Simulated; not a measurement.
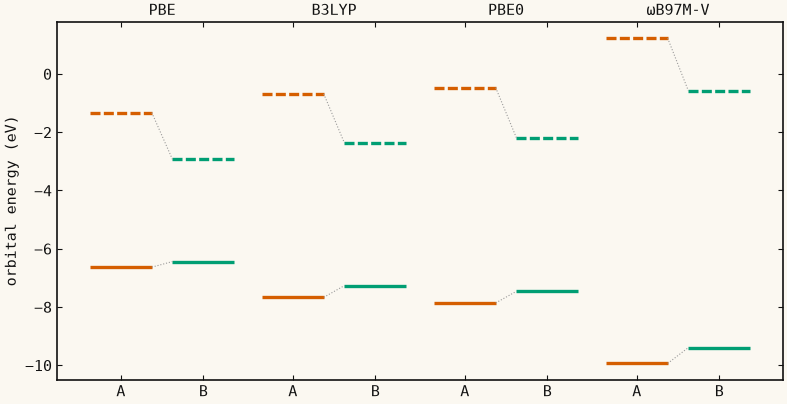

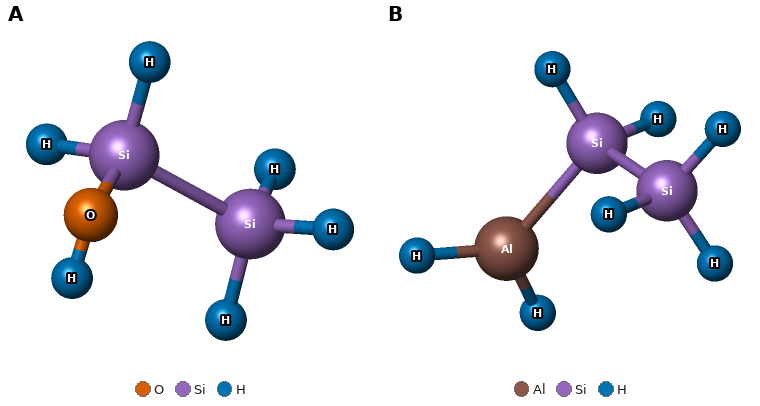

One change: A, Si₂H₆O (SMILES O[SiH2][SiH3]), becomes B, AlSi₂H₇ (SMILES [AlH2][SiH2][SiH3]). OH on Si is replaced by AlH₂. HOMO (solid) and LUMO (dashed) computed in def2-TZVPP at PBE0-D4/def2-TZVP geometries, both minima by their frequencies, gas phase. Empty levels above zero depend strongly on the basis.

What does the change do to HOMO and LUMO?

PBE: the HOMO rises by 0.19 eV, the LUMO falls by 1.60 eV, and the separation goes from 5.30 to 3.51 eV. B3LYP: the HOMO rises by 0.40 eV, the LUMO falls by 1.68 eV, and the separation goes from 6.98 to 4.90 eV. PBE0: the HOMO rises by 0.40 eV, the LUMO falls by 1.72 eV, and the separation goes from 7.39 to 5.27 eV. ωB97M-V: the HOMO rises by 0.54 eV, the LUMO falls by 1.80 eV, and the separation goes from 11.16 to 8.82 eV.

Do the functionals agree on the effect?

They agree on the direction for both levels; the HOMO shift lies between 0.19 and 0.54 eV and the LUMO shift between −1.80 and −1.60 eV, while the separations themselves differ by up to 5.9 eV between functionals.
